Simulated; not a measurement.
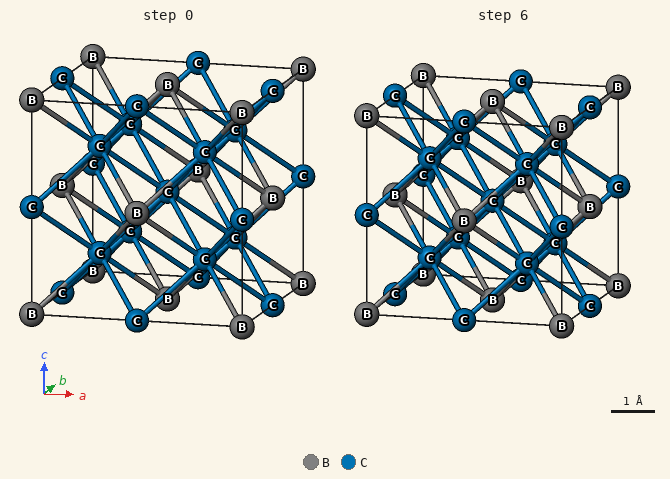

The structure of crystalline BC3 (built on the BiF3 (D0_3)_225 type) (coarse preliminary run) before (left) and after (right) a relaxation, at one scale.

The picture is a ball-and-stick view of the conventional cell (4 times the calculation's cell), seen slightly off an axis. Lengths and directions refer to the drawn axes.

Case: BiF3 (D0_3) type (Fm-3m, No. 225).

Computed with DFT PBE, scalar-relativistic, plane waves, PAW. Set-up: plane-wave cutoff 420 eV; k-point mesh 6 × 6 × 6; occupations gaussian; smearing width 0.1 eV; no spin polarisation; cell and atoms relaxed; force threshold 0.04 eV/Å; at most 70 steps.

Summarise the run.

The atoms keep their places relative to the cell (all moves are under 0.005 Å). Cell: a = b = c 5.109 → 4.733 Å (−7.4 %). Volume −20.5 %. Some distances before and after: C–C 2.212 → 2.049 Å, B–C 2.212 → 2.049 Å. The space group stays Fm-3m (No. 225). The energy falls by 181 meV per atom in 4 accepted moves (6 points after the start). All forces vanish by symmetry, so only the cell relaxes. The pressure goes from −27.46 to 0.00 GPa. The SCF was repeated twice at an unchanged geometry on a basis and grid sized afresh for the cell, which shifted the energy by 1.7 meV per atom at most.

The PBE cell relaxation behind this (4 atoms in its input) took 3.7 s of wall time on one thread of Arm Neoverse V2, with a peak memory of 0.27 GiB. Launch command: `dft run input.yaml --threads 1 --pin off --max-ram 2560MiB --backend cpu --events-out ev --progress --plain --runs-dir out`. The host was shared, and the program was a development build.
